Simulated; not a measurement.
# Electron scattering at the Σ5 (310) boundary in bcc Ta with Ag (substitutional)

Aim: the relaxed structure and the specific resistance of the Σ5 (310) boundary in bcc Ta with Ag (substitutional).

Main program and level: unnamed code; plane-wave DFT, PBE, PAW files; relaxation of a bicrystal slab with its lowest layers held; PAW set soft_1, in the first sound run; inputs show where later runs differ.

### Step 1. Set-up

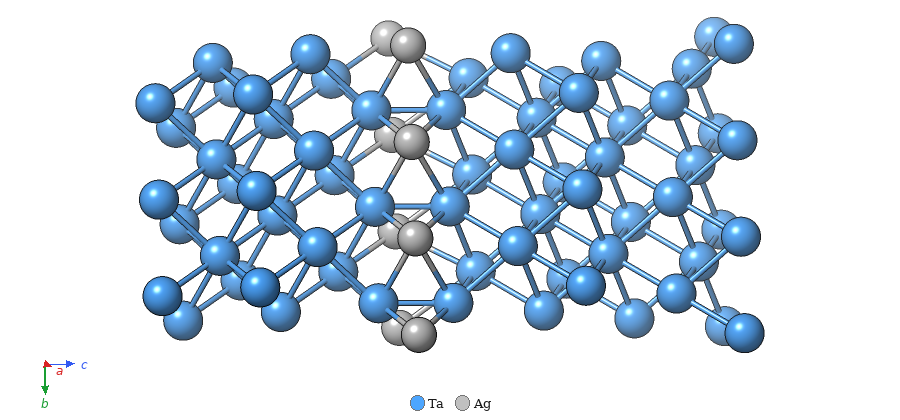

Start, viewed from the side, with the c axis across the page; tantalum blue, silver light grey. 1×3×1 cells are drawn. Some periodic images of atoms are drawn too.

The cell holds 19 atoms: 18 Ta and 1 Ag. Its edges and angles: a = 5.477 Å, b = 3.303 Å, c = 30.199 Å, α = 90.0°, β = 90.0°, γ = 72.5°. It derives from Ta. built on the (3 1 0) plane; 1 overlapping atoms removed and the grains opened by 0.4 Å. Vacuum lies along c.

### Step 2. Relaxing the bicrystal

The boundary is built by mirroring the lower grain in the boundary plane and removing any atoms that overlap; then the Ag is put in at the boundary. A thin bicrystal slab is relaxed first, with the lowest layers held and the upper grain free to shift and open.

File input.yaml:

```yaml
crystal:
  lattice:
    - [5.4766761838, 0.0, 0.0]
    - [0.9957593061, 3.1488674087, 0.0]
    - [0.0, 0.0, 30.1985010762]
  atoms:
    - { symbol: Ta, position: [0.7999999999, 0.6, 0.1655711317] }
    - { symbol: Ta, position: [0.1999999999, 0.9, 0.2001543439] }
    - { symbol: Ta, position: [0.5999999999, 0.2, 0.2347375561] }
    - { symbol: Ta, position: [1.0, 0.5, 0.2693207683] }
    - { symbol: Ta, position: [0.4, 0.8, 0.3039039805] }
    - { symbol: Ta, position: [0.8, 0.1, 0.3384871927] }
    - { symbol: Ta, position: [0.2, 0.4, 0.373070405] }
    - { symbol: Ta, position: [0.6, 0.7, 0.4076536172] }
    - { symbol: Ag, position: [0.0, 0.0, 0.4422368294] }
    - { symbol: Ta, position: [0.6, 0.7, 0.4900657321] }
    - { symbol: Ta, position: [0.2, 0.4, 0.5246489443] }
    - { symbol: Ta, position: [0.8, 0.1, 0.5592321565] }
    - { symbol: Ta, position: [0.4, 0.8, 0.5938153687] }
    - { symbol: Ta, position: [1.0, 0.5, 0.6283985809] }
    - { symbol: Ta, position: [0.5999999999, 0.2, 0.6629817931] }
    - { symbol: Ta, position: [0.1999999999, 0.9, 0.6975650053] }
    - { symbol: Ta, position: [0.7999999999, 0.6, 0.7321482175] }
    - { symbol: Ta, position: [0.3999999999, 0.3, 0.7667314297] }
    - { symbol: Ta, position: [0.9999999999, 0.0, 0.8013146419] }
kpoints:
  mp_grid: { grid: [7, 7, 1] }
hamiltonian:
  xc: pbe
  pseudopotentials: { kind: paw, paw: { folder: soft_1 } }
scf:
  occupations: { method: fermi_dirac, width: 0.1 }
relax:
  f_tol: 0.03
  max_steps: 80
  constraints: [{ sites: [0, 1, 2] }]
```

The run is started by

```
$ dft run input.yaml --threads 4 --pin off --max-ram 15360MiB --backend cpu --events-out ev --progress --plain --runs-dir out
```

Numbers of over 12 decimals in the logs are rounded to 6 here.

The log of the run:

```text
Engine: dft, aarch64-unknown-linux-gnu
Pseudopotentials: kind: paw
Pseudopotential: Ta, paw, valence charge 13, recommended cutoff 420 eV (normal), soft_1/Ta.paw
Pseudopotential: Ag, paw, valence charge 19, recommended cutoff 420 eV (normal), soft_1/Ag.paw
Functional definition: PBE
  parameter kappa = 0.804
  parameter beta = 0.066725
  exchange = pbe_x(kappa = kappa, mu = beta*pi^2/3)
  correlation = pbe_c(beta = beta)
Crystal: 19 atoms, lattice volume = 520.783 Å³
Basis set: ecut = 420 eV, 10209 PW (Γ), exchange–correlation on 80×48×432 points (8 copies of the dense FFT grid, shifted against one another)
Bands: 152, of which v1, the nominal top of the filled ones, is band 127 counted from 1 (126 counted from 0)
Symmetry: 2 space group operations
Space group: Cm (ITA 8), of the structure as read, at distance tolerance 8.0e-5 Å
k-points: 16 of 49 (time reversal used)
Non-local potential: Ta, projectors of the file, l = 0: 3, l = 1: 2, l = 2: 2, l = 3: 1
Non-local potential: Ag, projectors of the file, l = 0: 3, l = 1: 2, l = 2: 2, l = 3: 1
PAW form: soft (Blöchl's): semilocal exchange-correlation on the pseudo side does not see the compensation charge
PAW one-centre angular grid: Ta, 590 points (default); XC on 64 Gauss nodes
PAW one-centre angular grid: Ag, 590 points (default); XC on 64 Gauss nodes
Initial density: superposition of atomic densities (neutral atoms: chi_scale 0, normalization atom)
Initial wavefunctions: pseudopotential atomic-orbital guess
Functional: x = pbe(κ = 0.804, μ = 0.219515), c = pbe(β = 0.066725)
SCF iter   1: F=—  HF=-186394.830368 eV  |F-HF|=—  |Δ(HF+E_count)|=         —  Δρ=7.43e-2  dr2=2.46e2  ethr=3.10e-3  ⟨swp⟩=9.2  Hψ=11372  notcnv=0  defer=3
preconditioner: auto → LDOS  [metal: Δε(μ)=0.022 eV  Ē_g=4.326 eV  σ=0.100 eV  W_gap=0.05  n_scr=122 (ndim 8)  ℏωp=16.4 eV  f_vac=0.267  D(μ)=15.29/eV (n_scr^D=104)  β→1.0]
SCF iter   2: F=—  HF=-186393.374759 eV  |F-HF|=—  |Δ(HF+E_count)|=    1.46e0  Δρ=6.23e-2  dr2=7.27e2  ethr=3.10e-3  ⟨swp⟩=14.8  Hψ=14373  notcnv=0  defer=19  recentre
SCF iter   3: F=—  HF=-186383.493614 eV  |F-HF|=—  |Δ(HF+E_count)|=    9.88e0  Δρ=2.63e-2  dr2=6.81e1  ethr=3.10e-3  ⟨swp⟩=13.3  Hψ=11624  notcnv=0  defer=24
SCF iter   4: F=—  HF=-186380.885642 eV  |F-HF|=—  |Δ(HF+E_count)|=    2.61e0  Δρ=1.20e-2  dr2=5.57e0  ethr=3.10e-3  ⟨swp⟩=6.8  Hψ=5124  notcnv=0  defer=26
SCF iter   5: F=—  HF=-186380.599591 eV  |F-HF|=—  |Δ(HF+E_count)|=   2.86e-1  Δρ=3.91e-3  dr2=2.02e-1  ethr=2.20e-3  ⟨swp⟩=3.2  Hψ=3646  notcnv=0  defer=17
SCF iter   6: F=—  HF=-186380.583460 eV  |F-HF|=—  |Δ(HF+E_count)|=   1.61e-2  Δρ=1.69e-3  dr2=2.59e-1  ethr=7.97e-5  ⟨swp⟩=4.7  Hψ=4392  notcnv=0  defer=18
SCF iter   7: F=—  HF=-186380.577112 eV  |F-HF|=—  |Δ(HF+E_count)|=   6.35e-3  Δρ=4.98e-4  dr2=2.70e-2  ethr=7.97e-5  ⟨swp⟩=1.9  Hψ=2759  notcnv=0  defer=10
SCF iter   8: F=—  HF=-186380.576750 eV  |F-HF|=—  |Δ(HF+E_count)|=   3.62e-4  Δρ=1.78e-4  dr2=2.87e-3  ethr=1.07e-5  ⟨swp⟩=2.4  Hψ=2990  notcnv=0  defer=8
SCF iter   9: F=—  HF=-186380.577515 eV  |F-HF|=—  |Δ(HF+E_count)|=   7.65e-4  Δρ=4.81e-5  dr2=5.87e-5  ethr=1.14e-6  ⟨swp⟩=2.3  Hψ=3207  notcnv=0  defer=8
SCF iter  10: F=—  HF=-186380.577618 eV  |F-HF|=—  |Δ(HF+E_count)|=   1.03e-4  Δρ=2.34e-5  dr2=1.63e-5  ethr=8.89e-9  ⟨swp⟩=5.8  Hψ=8981  notcnv=0
SCF iter  11: F=-186380.577617 eV  HF=-186380.577617 eV  |F-HF|=3.03e-8  |Δ(HF+E_count)|=   6.27e-7  Δρ=6.00e-6  dr2=3.74e-7  ethr=6.45e-9  ⟨swp⟩=2.1  Hψ=7484  notcnv=0
SCF 1 converged in 11 iterations: F = -186380.577617 eV  dr2 = 3.74e-7
  greatest PAW one-centre occupation: 1.002 electrons in one spin orbital (limit 2), on the Ag atom at site 8 (counted from 0), in its partial waves of l = 0
relax step   1: F+E_penalty+E_count = -186380.57761710 eV  Δ(F+E_penalty+E_count) = +0.000e0 eV  max|allowed force component| = 2.418e0 eV/Å  Δτ_max = 0.0000 Å  (11 SCF iters, dr2 threshold 2.25e-5 eV, accepted)
Initial density: handed on by an earlier stage of this run
Initial wavefunctions: those handed on with the density
iter 1 solved again at ethr=3.04e-3 eV; its pass at ethr=3.10e-3 eV (dr2=7.70e0 eV) is discarded
SCF iter   1: F=—  HF=-186381.748245 eV  |F-HF|=—  |Δ(HF+E_count)|=         —  Δρ=1.52e-2  dr2=7.88e0  ethr=3.04e-3  ⟨swp⟩=1.2  Hψ=8229  notcnv=0  defer=6
preconditioner: auto → LDOS  [metal: Δε(μ)=0.013 eV  Ē_g=4.057 eV  σ=0.100 eV  W_gap=0.03  n_scr=122 (ndim 8)  ℏωp=16.4 eV  f_vac=0.276  D(μ)=21.19/eV (n_scr^D=194)  β→1.0]
SCF iter   2: F=—  HF=-186381.355798 eV  |F-HF|=—  |Δ(HF+E_count)|=   3.92e-1  Δρ=8.03e-3  dr2=1.29e0  ethr=3.04e-3  ⟨swp⟩=3.8  Hψ=3509  notcnv=0  defer=8
SCF iter   3: F=—  HF=-186381.231237 eV  |F-HF|=—  |Δ(HF+E_count)|=   1.25e-1  Δρ=2.78e-3  dr2=1.42e-1  ethr=5.08e-4  ⟨swp⟩=3.3  Hψ=4507  notcnv=0  defer=8
SCF iter   4: F=—  HF=-186381.207007 eV  |F-HF|=—  |Δ(HF+E_count)|=   2.42e-2  Δρ=5.68e-4  dr2=6.70e-3  ethr=5.60e-5  ⟨swp⟩=2.6  Hψ=4233  notcnv=0  defer=7
SCF iter   5: F=—  HF=-186381.206879 eV  |F-HF|=—  |Δ(HF+E_count)|=   1.28e-4  Δρ=1.84e-4  dr2=4.83e-4  ethr=2.65e-6  ⟨swp⟩=2.0  Hψ=3325  notcnv=0  defer=6
SCF iter   6: F=-186381.206869 eV  HF=-186381.206884 eV  |F-HF|=1.44e-5  |Δ(HF+E_count)|=   4.62e-6  Δρ=6.06e-5  dr2=3.34e-5  ethr=3.95e-8  ⟨swp⟩=3.1  Hψ=9598  notcnv=0
SCF 2 converged in 6 iterations: F = -186381.206869 eV  dr2 = 3.34e-5
relax step   2: F+E_penalty+E_count = -186381.20686939 eV  Δ(F+E_penalty+E_count) = -6.293e-1 eV  max|allowed force component| = 7.916e-1 eV/Å  Δτ_max = 0.1949 Å  (6 SCF iters, dr2 threshold 1.00e-4 eV, accepted)
iter 1 solved again at ethr=1.09e-3 eV; its pass at ethr=3.10e-3 eV (dr2=2.76e0 eV) is discarded
SCF iter   1: F=—  HF=-186381.387932 eV  |F-HF|=—  |Δ(HF+E_count)|=         —  Δρ=6.45e-3  dr2=2.87e0  ethr=1.09e-3  ⟨swp⟩=1.4  Hψ=7229  notcnv=0  defer=6
preconditioner: auto → LDOS  [metal: Δε(μ)=0.023 eV  Ē_g=4.046 eV  σ=0.100 eV  W_gap=0.06  n_scr=122 (ndim 8)  ℏωp=16.4 eV  f_vac=0.276  D(μ)=21.07/eV (n_scr^D=190)  β→1.0]
SCF iter   2: F=—  HF=-186381.303635 eV  |F-HF|=—  |Δ(HF+E_count)|=   8.43e-2  Δρ=2.05e-3  dr2=4.46e-2  ethr=1.09e-3  ⟨swp⟩=2.5  Hψ=2676  notcnv=0  defer=7
SCF iter   3: F=—  HF=-186381.300123 eV  |F-HF|=—  |Δ(HF+E_count)|=   3.51e-3  Δρ=1.15e-3  dr2=2.05e-2  ethr=1.76e-5  ⟨swp⟩=2.8  Hψ=4416  notcnv=0  defer=6
SCF iter   4: F=—  HF=-186381.296714 eV  |F-HF|=—  |Δ(HF+E_count)|=   3.41e-3  Δρ=2.83e-4  dr2=1.59e-3  ethr=8.11e-6  ⟨swp⟩=2.0  Hψ=3848  notcnv=0  defer=6
SCF iter   5: F=—  HF=-186381.296533 eV  |F-HF|=—  |Δ(HF+E_count)|=   1.81e-4  Δρ=8.08e-5  dr2=1.35e-4  ethr=6.30e-7  ⟨swp⟩=2.0  Hψ=3341  notcnv=0  defer=6
SCF iter   6: F=-186381.296510 eV  HF=-186381.296515 eV  |F-HF|=5.46e-6  |Δ(HF+E_count)|=   1.76e-5  Δρ=2.43e-5  dr2=8.58e-6  ethr=1.55e-8  ⟨swp⟩=3.0  Hψ=9550  notcnv=0
SCF 3 converged in 6 iterations: F = -186381.296510 eV  dr2 = 8.58e-6
relax step   3: F+E_penalty+E_count = -186381.29650987 eV  Δ(F+E_penalty+E_count) = -8.964e-2 eV  max|allowed force component| = 1.390e-1 eV/Å  Δτ_max = 0.0922 Å  (6 SCF iters, dr2 threshold 3.92e-5 eV, accepted)
[...]
relax step   4: F+E_penalty+E_count = -186381.30303590 eV  Δ(F+E_penalty+E_count) = -6.526e-3 eV  max|allowed force component| = 4.889e-2 eV/Å  Δτ_max = 0.0585 Å  (7 SCF iters, dr2 threshold 1.21e-6 eV, accepted)
[...]
relax step   5: F+E_penalty+E_count = -186381.30381808 eV  Δ(F+E_penalty+E_count) = -7.822e-4 eV  max|allowed force component| = 6.242e-2 eV/Å  Δτ_max = 0.0256 Å  (7 SCF iters, accepted)
[...]
relax step   6: F+E_penalty+E_count = -186381.30497498 eV  Δ(F+E_penalty+E_count) = -1.157e-3 eV  max|allowed force component| = 3.050e-2 eV/Å  Δτ_max = 0.0178 Å  (7 SCF iters, accepted)
[...]
relax step   7: F+E_penalty+E_count = -186381.30463849 eV  Δ(F+E_penalty+E_count) = +3.365e-4 eV  max|allowed force component| = 7.849e-2 eV/Å  Δτ_max = 0.0179 Å  (7 SCF iters, rejected (line search))
SCF iter   1: F=—  HF=-186381.305768 eV  |F-HF|=—  |Δ(HF+E_count)|=         —  Δρ=7.40e-4  dr2=1.09e-2  ethr=4.66e-5  ⟨swp⟩=2.0  Hψ=3971  notcnv=0  defer=6
preconditioner: auto → LDOS  [metal: Δε(μ)=0.006 eV  Ē_g=4.028 eV  σ=0.100 eV  W_gap=0.02  n_scr=122 (ndim 8)  ℏωp=16.4 eV  f_vac=0.274  D(μ)=21.46/eV (n_scr^D=194)  β→1.0]
SCF iter   2: F=—  HF=-186381.305109 eV  |F-HF|=—  |Δ(HF+E_count)|=   6.59e-4  Δρ=2.59e-4  dr2=7.38e-4  ethr=4.32e-6  ⟨swp⟩=2.0  Hψ=3324  notcnv=0  defer=6
SCF iter   3: F=—  HF=-186381.305039 eV  |F-HF|=—  |Δ(HF+E_count)|=   6.98e-5  Δρ=9.48e-5  dr2=1.45e-4  ethr=2.92e-7  ⟨swp⟩=2.1  Hψ=4113  notcnv=0  defer=6
SCF iter   4: F=—  HF=-186381.305009 eV  |F-HF|=—  |Δ(HF+E_count)|=   2.99e-5  Δρ=2.14e-5  dr2=5.17e-6  ethr=5.73e-8  ⟨swp⟩=2.6  Hψ=4194  notcnv=0  defer=6
SCF iter   5: F=—  HF=-186381.305343 eV  |F-HF|=—  |Δ(HF+E_count)|=   3.34e-4  Δρ=6.98e-6  dr2=8.56e-7  ethr=2.04e-9  ⟨swp⟩=3.2  Hψ=4271  notcnv=0  defer=6
SCF iter   6: F=-186381.305343 eV  HF=-186381.305343 eV  |F-HF|=2.21e-8  |Δ(HF+E_count)|=   5.48e-8  Δρ=2.14e-6  dr2=6.40e-8  ethr=3.95e-11  ⟨swp⟩=3.9  Hψ=10022  notcnv=0
SCF 8 converged in 6 iterations: F = -186381.305343 eV  dr2 = 6.40e-8
relax step   8: F+E_penalty+E_count = -186381.30534291 eV  Δ(F+E_penalty+E_count) = -3.679e-4 eV  max|allowed force component| = 9.945e-3 eV/Å  Δτ_max = 0.0085 Å  (6 SCF iters, accepted)
SCF converged after 6 iterations
Free energy (F): -186381.305343 eV
Harris-Foulkes:  -186381.305343 eV  (|F-HF|=2.21e-8)
Internal energy: -186380.603764 eV  (E = F + TS)
E sigma→0 (E₀):  -186380.954554 eV
Entropy (-TS):   -0.701579 eV (-36.925 meV/atom)
Fermi energy:    11.022054 eV
--- Per-component energies (eV) ---
  E_band       = -4056.504190
  E_kinetic    = 7529.548048
  E_local      = -197068.445091  (includes V_loc(G=0)·N_el)
  E_nonlocal   = -167.815757
  E_hartree    = 96195.399850
  E_xc         = -5929.707254
  E_vxc        = -4390.948485  (∫ρ·V_xc dr)
  E_paw        = -153435.151421  (= ΣΔE_a)
  E_vpaw       = -2349.691239  (= ΣTr[D̂ρ^β])
  E_aug_tail   = 0.002067  (compensation charges beyond the density's cutoff)
  E_ewald      = 66495.565794
  E_smearing   = -0.701579  (= −TS)
  E_closure    = -0.000000  (closes the sum)
  Σ components = -186381.305343   (vs F -186381.305343, Δ=0.00e0)
--- Forces (eV/Å), atoms counted from 1 ---
  atom   1  Ta     0.00415651    -0.00131440     1.71122016
  atom   2  Ta    -0.48548633     0.15352426    -0.74996969
  atom   3  Ta     0.48472426    -0.15328327    -0.96160670
  atom   4  Ta    -0.00130974     0.00041418    -0.00008718
  atom   5  Ta    -0.00081272     0.00025700     0.00004023
  atom   6  Ta    -0.00081995     0.00025929    -0.00005407
  atom   7  Ta     0.00148564    -0.00046980    -0.00213889
  atom   8  Ta     0.00905895    -0.00286469     0.00146828
  atom   9  Ag    -0.00105464     0.00033351     0.00527789
  atom  10  Ta    -0.00994548     0.00314504    -0.00759804
  atom  11  Ta    -0.00315677     0.00099826    -0.00260673
  atom  12  Ta     0.00707464    -0.00223720     0.00275531
  atom  13  Ta    -0.00001007     0.00000318     0.00176363
  atom  14  Ta    -0.00080842     0.00025564     0.00129374
  atom  15  Ta     0.00054369    -0.00017193     0.00074526
  atom  16  Ta    -0.00172872     0.00054667    -0.00316545
  atom  17  Ta    -0.00030391     0.00009610     0.00226209
  atom  18  Ta     0.00020535    -0.00006494    -0.00104152
  atom  19  Ta    -0.00180206     0.00056986     0.00141960
  max |Σ_I F_I| component: 2.21e-5 eV/Å
--- Relaxed structure (8 steps of the walk, 7 accepted, 0 SCFs on fresh bases) ---
  F+E_penalty+E_count = -186381.30534291 eV   max|allowed force component| = 9.945e-3 eV/Å
  atoms:
    - { symbol: Ta, position: [0.7999999999, 0.600000, 0.165571] }
    - { symbol: Ta, position: [0.200000, 0.900000, 0.200154] }
    - { symbol: Ta, position: [0.600000, 0.200000, 0.234738] }
    - { symbol: Ta, position: [1.003428, 0.498286, 0.268197] }
    - { symbol: Ta, position: [0.402314, 0.798843, 0.305534] }
    - { symbol: Ta, position: [0.810179, 0.094910, 0.338486] }
    - { symbol: Ta, position: [0.207790, 0.396105, 0.374644] }
    - { symbol: Ta, position: [0.607268, 0.696366, 0.402729] }
    - { symbol: Ag, position: [0.024332, -0.012166, 0.448993] }
    - { symbol: Ta, position: [0.602938, 0.698531, 0.495078] }
    - { symbol: Ta, position: [0.201466, 0.399267, 0.523801] }
    - { symbol: Ta, position: [0.803793, 0.098104, 0.559617] }
    - { symbol: Ta, position: [0.400596, 0.799702, 0.592937] }
    - { symbol: Ta, position: [0.999927, 0.500037, 0.628442] }
    - { symbol: Ta, position: [0.591237, 0.204381, 0.663740] }
    - { symbol: Ta, position: [0.193264, 0.903368, 0.700315] }
    - { symbol: Ta, position: [0.791709, 0.604145, 0.733600] }
    - { symbol: Ta, position: [0.377565, 0.311218, 0.769541] }
    - { symbol: Ta, position: [0.973722, 0.013139, 0.796452] }
```

It took 4.3 min on 4 threads of Arm Neoverse V2, shared host; peak memory 2.2 GiB.

The steps of the relaxation:

```csv
step,energy less that of the first step (eV),largest force component (eV/Å)
1,0.0000,2.4179
2,-0.6293,0.7916
3,-0.7189,0.1390
4,-0.7254,0.0489
5,-0.7262,0.0624
6,-0.7274,0.0305
7,-0.7270,0.0785
8,-0.7277,0.0099
```

Relaxation step 7 was tried and not accepted.

Forces are held to the 2 operations that the run works with; a distortion that breaks them can't arise in this run.

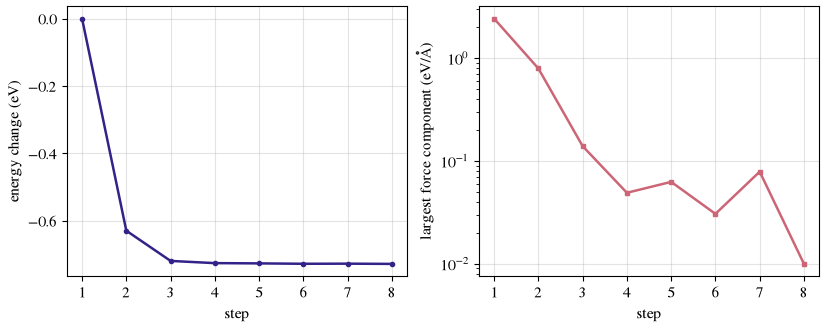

Energy and largest force along the relaxation.

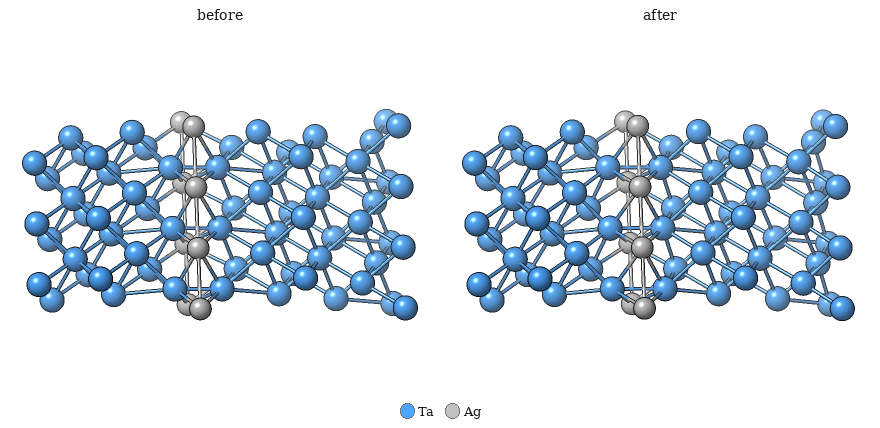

Before and after, at one scale.

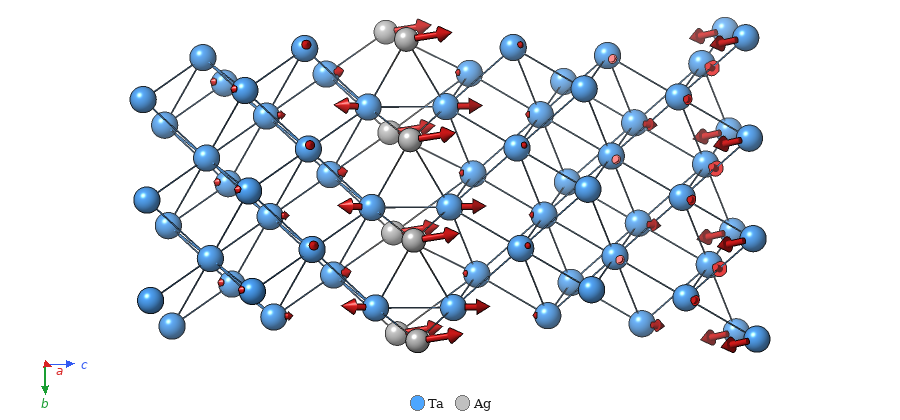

Displacements in the relaxation, exaggerated; the longest in the cell stands for 0.24 Å. 1×3×1 cells are drawn. Some periodic images of atoms are drawn too.

The atoms that moved most (Å):

```csv
atom,dx,dy,dz,length
Ag9,0.121,-0.038,0.204,0.240
Ta19,-0.131,0.041,-0.147,0.201
Ta8,0.036,-0.011,-0.149,0.153
Ta10,0.015,-0.005,0.151,0.152
Ta18,-0.112,0.035,0.085,0.145
Ta16,-0.034,0.011,0.083,0.090
Ta7,0.039,-0.012,0.048,0.063
Ta17,-0.041,0.013,0.044,0.062
```

The relaxed structure:

```cif
data_structure
_symmetry_space_group_name_H-M 'P 1'
_symmetry_Int_Tables_number 1
_cell_length_a 5.4767
_cell_length_b 3.3026
_cell_length_c 30.1985
_cell_angle_alpha 90.000
_cell_angle_beta 90.000
_cell_angle_gamma 72.452
_cell_volume 520.78
loop_
_atom_site_label
_atom_site_type_symbol
_atom_site_fract_x
_atom_site_fract_y
_atom_site_fract_z
_atom_site_occupancy
Ta1 Ta 0.80000 0.60000 0.16557 1
Ta2 Ta 0.20000 0.90000 0.20015 1
Ta3 Ta 0.60000 0.20000 0.23474 1
Ta4 Ta 0.00343 0.49829 0.26820 1
Ta5 Ta 0.40231 0.79884 0.30553 1
Ta6 Ta 0.81018 0.09491 0.33849 1
Ta7 Ta 0.20779 0.39610 0.37464 1
Ta8 Ta 0.60727 0.69637 0.40273 1
Ag9 Ag 0.02433 0.98783 0.44899 1
Ta10 Ta 0.60294 0.69853 0.49508 1
Ta11 Ta 0.20147 0.39927 0.52380 1
Ta12 Ta 0.80379 0.09810 0.55962 1
Ta13 Ta 0.40060 0.79970 0.59294 1
Ta14 Ta 0.99993 0.50004 0.62844 1
Ta15 Ta 0.59124 0.20438 0.66374 1
Ta16 Ta 0.19326 0.90337 0.70031 1
Ta17 Ta 0.79171 0.60415 0.73360 1
Ta18 Ta 0.37756 0.31122 0.76954 1
Ta19 Ta 0.97372 0.01314 0.79645 1
```

Numbers from this step:

```
free energy             : -186381.3053 eV
energy at zero smearing : -186380.9546 eV
Fermi energy            : 11.02 eV
```

The largest force component on a free atom ends at 0.0099 eV/Å, under the tolerance of 0.03, after 8 steps.

[end of part 1 of 2]

[Logs are printed without paths, hosts, clocks, repeated set-up lines and the standing remarks that a program may print on its own settings, such as how far it seeks lower states.]

[Hosts, paths, dates, database ids (printed as entryN), source tags and the programs' standing remarks are cut or masked in the printed files.]
